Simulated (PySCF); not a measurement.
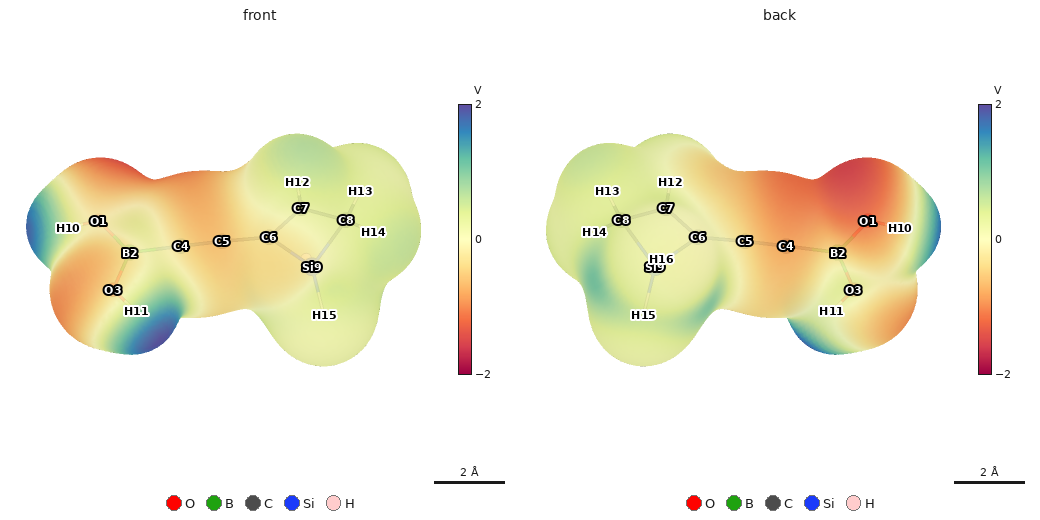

C₅H₇BO₂Si (SMILES OB(O)C#CC1=CC[SiH2]1). The molecular electrostatic potential painted on the density surface at 0.001 e/bohr³, seen from the front and from behind; red is negative and blue positive.

Geometry: GFN2-xTB.

Computed with PySCF, PBE0/pcSseg-1, SCF density, gas phase, non-relativistic.

```xyz
16

O     3.7199   -0.1540    1.7518
B     3.1770   -0.2647    0.5197
O     3.9968   -0.6066   -0.5222
C     1.6847   -0.0055    0.3317
C     0.5088    0.2265    0.1456
C    -0.8542    0.4257   -0.0609
C    -1.5776    1.5612   -0.0651
C    -2.9939    1.1388   -0.3406
Si   -2.3642   -0.6822   -0.4110
H     4.6606   -0.3312    1.7689
H     3.5784   -0.6736   -1.3777
H    -1.2415    2.5751    0.0918
H    -3.6814    1.3997    0.4642
H    -3.3971    1.5684   -1.2581
H    -2.4200   -1.3375   -1.7170
H    -2.8038   -1.5638    0.6675
```

### Which sites attract a positive test charge, and which a negative one?

A positive charge is drawn to the negative regions and a negative charge to the positive ones. The most negative region (about −1.5 V) lies over O1, the most positive (about +1.9 V) over H11. O1 is a likely acceptor of a hydrogen bond.

The PBE0/pcSseg-1 NMR shielding run behind this (16 atoms in its input) needed 37 s of wall time on one thread of Arm Neoverse V2, with a peak memory of 0.84 GiB. The host was shared with other jobs, which can slow a run.
